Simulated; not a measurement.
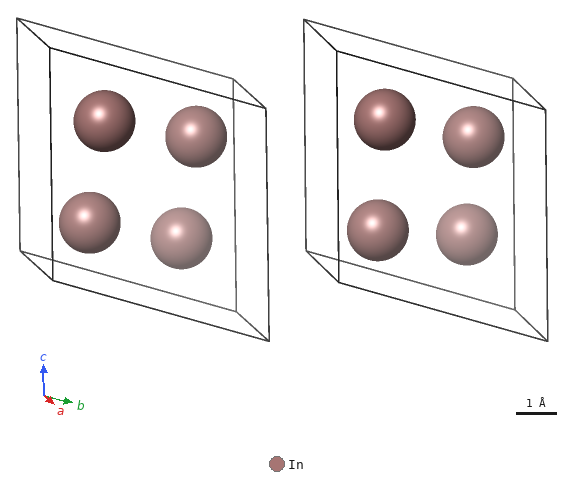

Two geometries of crystalline In (a generated structure, set up in P1) (coarse preliminary run), drawn at one scale. One is the start of a relaxation, the other its converged end. Style: spheres-only. Shown: the cell of the calculation, slightly off an axis.

All numbers below come from an electronic-structure code, DFT PBE, scalar-relativistic, plane waves, PAW. Settings: plane-wave cutoff 420 eV; k-point mesh 6 × 4 × 4; occupations gaussian; smearing width 0.2 eV; no spin polarisation; cell and atoms relaxed; force threshold 0.025 eV/Å; at most 60 steps.

**Which geometry has the lower energy?**

The left one is the relaxed one. An In atom moves most relative to the cell: 0.20 Å along [−2 −1 2]. The drawn cell changes as follows: a 3.370 → 3.269 Å (−3.0 %), b 5.786 → 5.974 Å (+3.2 %), c 5.927 → 5.974 Å (+0.8 %), α 109.2° → 109.5°, β 92.2° → 91.3°, γ 92.4° → 91.7°; the volume changes by +0.9 %. Near-neighbour distances that change, for instance: In–In 3.750 → 3.439 Å, In–In 3.192 → 3.436 Å, In–In 3.241 → 3.449 Å, In–In 3.190 → 3.373 Å. Within 0.06 Å the space group is P1 at the start and C2/m at the end; at a tighter tolerance small leftover displacements or strains of the cell lower it. After 6 accepted moves (7 points after the start) the energy has fallen by 22.4 meV per atom. The largest force component goes from 0.3 to 0.00048 eV/Å. The pressure goes from 0.66 to −0.01 GPa. At 1 point the geometry stayed and the basis and grid were re-selected for the new cell (energy shift of less than 0.05 meV per atom at most each time). Cost: 3.7 min on 1 thread of Arm Neoverse N1, with other jobs on the host, peak memory 0.4 GiB.
